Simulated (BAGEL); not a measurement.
**RI-MP2/aug-cc-pVDZ (density fitting with qzvpp-jkfit) run of CH5BN− (SMILES [BH3-]N=C)**

Aim: the energy change on altering one bond length of CH5BN− at RI-MP2/aug-cc-pVDZ (density fitting with qzvpp-jkfit), from 2 runs. 

Program for the calculation: BAGEL 1.2.2.

**1. Starting point**

The species is CH5BN− (8 atoms), meant as a singlet with charge -1. As SMILES, `[BH3-]N=C`. Geometry: relaxed at GFN2-xTB.

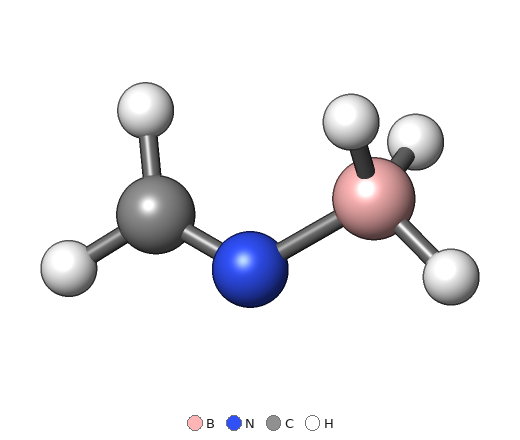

Viewed from a chosen angle; boron pink, nitrogen blue, carbon grey, hydrogen white.

**2. A single-point energy at RI-MP2/aug-cc-pVDZ (density fitting with qzvpp-jkfit)**

mp2.json reads:

```json
{ "bagel": [

{
  "title": "molecule",
  "basis": "aug-cc-pvdz.json",
  "df_basis": "qzvpp-jkfit",
  "angstrom": "true",
  "geometry": [
    { "atom": "B", "xyz": [    0.165600,    1.032650,    0.317000 ] },
    { "atom": "N", "xyz": [    0.676790,   -0.343350,   -0.170270 ] },
    { "atom": "C", "xyz": [   -0.078150,   -1.293200,   -0.410600 ] },
    { "atom": "H", "xyz": [   -0.623460,    1.495860,   -0.501040 ] },
    { "atom": "H", "xyz": [    1.127090,    1.777360,    0.440280 ] },
    { "atom": "H", "xyz": [   -0.400090,    0.897810,    1.397340 ] },
    { "atom": "H", "xyz": [   -1.192360,   -1.302570,   -0.318090 ] },
    { "atom": "H", "xyz": [    0.324580,   -2.264550,   -0.754640 ] }
  ]
},
{ "title": "hf", "charge": -1 },
{ "title": "mp2", "charge": -1, "ncore": 3 }

]}
```

The basis set aug-cc-pVDZ is read from a file made from the Basis Set Exchange's data (not shown).

The run is started by

```console
$ BAGEL_NUM_THREADS=1 BAGEL mp2.json > mp2.out
```

Standard output:

```text
* using 1 threads per process

  ===============================================================
  ===============================================================

  *** Geometry ***

  { "atom" : "B", "xyz" : [      0.312939,      1.951426,      0.599043 ] },
  { "atom" : "N", "xyz" : [      1.278948,     -0.648837,     -0.321764 ] },
  { "atom" : "C", "xyz" : [     -0.147682,     -2.443794,     -0.775922 ] },
  { "atom" : "H", "xyz" : [     -1.178169,      2.826766,     -0.946828 ] },
  { "atom" : "H", "xyz" : [      2.129891,      3.358724,      0.832009 ] },
  { "atom" : "H", "xyz" : [     -0.756061,      1.696615,      2.640590 ] },
  { "atom" : "H", "xyz" : [     -2.253234,     -2.461501,     -0.601103 ] },
  { "atom" : "H", "xyz" : [      0.613367,     -4.279379,     -1.426063 ] },

  Number of auxiliary basis functions:      317

  Since a DF basis is specified, we compute 2- and 3-index integrals:
    o Being stored without compression. Storage requirement is 0.033 GB

  Number of basis functions:      114
  Number of electrons      :       23

    * METHOD: MOLECULE                             0.14

  *** RHF ***

  === Nuclear Repulsion ===
    63.9412384149

      * DIIS with orbital gradients will be used.

  === RHF iteration (aug-cc-pvdz.json) ===
      0       -119.23811202          0.03419094           0.03
      1       -118.24822571          0.05810465           0.03
      2       -119.86236882          0.00727810           0.03
      3       -119.88879057          0.00216569           0.03
      4       -119.89147800          0.00074031           0.03
      5       -119.89196548          0.00023831           0.03
      6       -119.89205582          0.00006965           0.03
      7       -119.89206216          0.00002563           0.03
      8       -119.89206279          0.00000724           0.03
      9       -119.89206284          0.00000170           0.03
     10       -119.89206284          0.00000057           0.03
     11       -119.89206284          0.00000014           0.03
     12       -119.89206284          0.00000005           0.03
     13       -119.89206284          0.00000002           0.03
     14       -119.89206284          0.00000001           0.03
    * SCF iteration converged.

    * Permanent dipole moment:
           (    0.373962,     1.746786,     0.528722) a.u.

    * METHOD: HF                                   0.61

  *** RHF ***

  === Nuclear Repulsion ===
    63.9412384149

      * DIIS with orbital gradients will be used.

  === RHF iteration (aug-cc-pvdz.json) ===
      0       -119.89206284          0.00000000           0.03
    * SCF iteration converged.

    * Permanent dipole moment:
           (    0.373962,     1.746786,     0.528722) a.u.

  === DF-MP2 calculation ===

    * freezing 3 orbitals
    * 3-index integral transformation done
    * assembly done

      MP2 correlation energy:   -0.4391129708      0.03

      MP2 total energy:       -120.3311758128

    * METHOD: MP2                                  0.11

  ===============================================================
```

It took 0.99 s on 1 thread of Arm Neoverse V1, shared host; peak memory 0.1 GiB.

**3. The distorted shape**

input.json reads:

```json
{ "bagel": [

{
  "title": "molecule",
  "basis": "aug-cc-pvdz.json",
  "df_basis": "qzvpp-jkfit",
  "angstrom": true,
  "geometry": [
    { "atom": "B", "xyz": [    0.250475,    1.052881,    0.154907 ] },
    { "atom": "N", "xyz": [    0.761665,   -0.323119,   -0.332363 ] },
    { "atom": "C", "xyz": [    0.006725,   -1.272969,   -0.572693 ] },
    { "atom": "H", "xyz": [   -0.538585,    1.516091,   -0.663133 ] },
    { "atom": "H", "xyz": [    1.211965,    1.797591,    0.278187 ] },
    { "atom": "H", "xyz": [   -0.400090,    0.897810,    1.397340 ] },
    { "atom": "H", "xyz": [   -1.107485,   -1.282339,   -0.480183 ] },
    { "atom": "H", "xyz": [    0.409455,   -2.244319,   -0.916733 ] }
  ]
},
{ "title": "hf", "charge": -1 },
{ "title": "mp2", "charge": -1, "ncore": 3 }

]}
```

The basis set aug-cc-pVDZ is read from a file made from the Basis Set Exchange's data (not shown).

The run is started by

```console
$ BAGEL_NUM_THREADS=1 BAGEL input.json > input.out
```

Standard output:

```text
* using 1 threads per process

  ===============================================================
  ===============================================================

  *** Geometry ***

  { "atom" : "B", "xyz" : [      0.473329,      1.989657,      0.292732 ] },
  { "atom" : "N", "xyz" : [      1.439338,     -0.610606,     -0.628075 ] },
  { "atom" : "C", "xyz" : [      0.012708,     -2.405563,     -1.082233 ] },
  { "atom" : "H", "xyz" : [     -1.017778,      2.864997,     -1.253140 ] },
  { "atom" : "H", "xyz" : [      2.290282,      3.396955,      0.525697 ] },
  { "atom" : "H", "xyz" : [     -0.756061,      1.696615,      2.640590 ] },
  { "atom" : "H", "xyz" : [     -2.092843,     -2.423270,     -0.907414 ] },
  { "atom" : "H", "xyz" : [      0.773758,     -4.241148,     -1.732374 ] },

  Number of auxiliary basis functions:      317

  Since a DF basis is specified, we compute 2- and 3-index integrals:
    o Being stored without compression. Storage requirement is 0.033 GB

  Number of basis functions:      114
  Number of electrons      :       23

    * METHOD: MOLECULE                             0.13

  *** RHF ***

  === Nuclear Repulsion ===
    63.4803714929

      * DIIS with orbital gradients will be used.

  === RHF iteration (aug-cc-pvdz.json) ===
      0       -119.23552934          0.03385787           0.03
      1       -118.23081998          0.05791468           0.03
      2       -119.85772312          0.00709987           0.03
      3       -119.88300703          0.00212390           0.03
      4       -119.88555482          0.00071581           0.03
      5       -119.88600120          0.00023138           0.03
      6       -119.88608410          0.00006984           0.03
      7       -119.88609051          0.00002576           0.03
      8       -119.88609116          0.00000744           0.03
      9       -119.88609122          0.00000210           0.03
     10       -119.88609123          0.00000089           0.03
     11       -119.88609123          0.00000040           0.03
     12       -119.88609123          0.00000024           0.03
     13       -119.88609123          0.00000010           0.03
     14       -119.88609123          0.00000004           0.03
     15       -119.88609123          0.00000001           0.03
     16       -119.88609123          0.00000001           0.03
    * SCF iteration converged.

    * Permanent dipole moment:
           (    0.268787,     1.767380,     0.770088) a.u.

    * METHOD: HF                                   0.69

  *** RHF ***

  === Nuclear Repulsion ===
    63.4803714929

      * DIIS with orbital gradients will be used.

  === RHF iteration (aug-cc-pvdz.json) ===
      0       -119.88609123          0.00000000           0.03
    * SCF iteration converged.

    * Permanent dipole moment:
           (    0.268787,     1.767380,     0.770088) a.u.

  === DF-MP2 calculation ===

    * freezing 3 orbitals
    * 3-index integral transformation done
    * assembly done

      MP2 correlation energy:   -0.4387640677      0.03

      MP2 total energy:       -120.3248552988

    * METHOD: MP2                                  0.11

  ===============================================================
```

Wall time 1.1 s (1 thread of Arm Neoverse V1, shared host); peak memory 0.1 GiB.

**4. Outcome**

Level: RI-MP2/aug-cc-pVDZ (density fitting with qzvpp-jkfit), 3 core orbitals frozen.

| quantity | value |
| --- | --- |
| first shape: total energy | -120.33118 Eh |
| first shape: correlation energy (3 core orbitals frozen) | -439.1 mEh |
| distorted shape: total energy | -120.32486 Eh |
| distorted shape: correlation energy (3 core orbitals frozen) | -438.8 mEh |
| energy change with the B1–H6 bond stretched from 1.227 to 1.411 Å | 0.172 eV |

What this shows: With the B1–H6 bond stretched from 1.227 to 1.411 Å the energy rises by 0.17 eV (4.0 kcal/mol). The first shape isn't relaxed at this level, so the change isn't measured from a minimum.
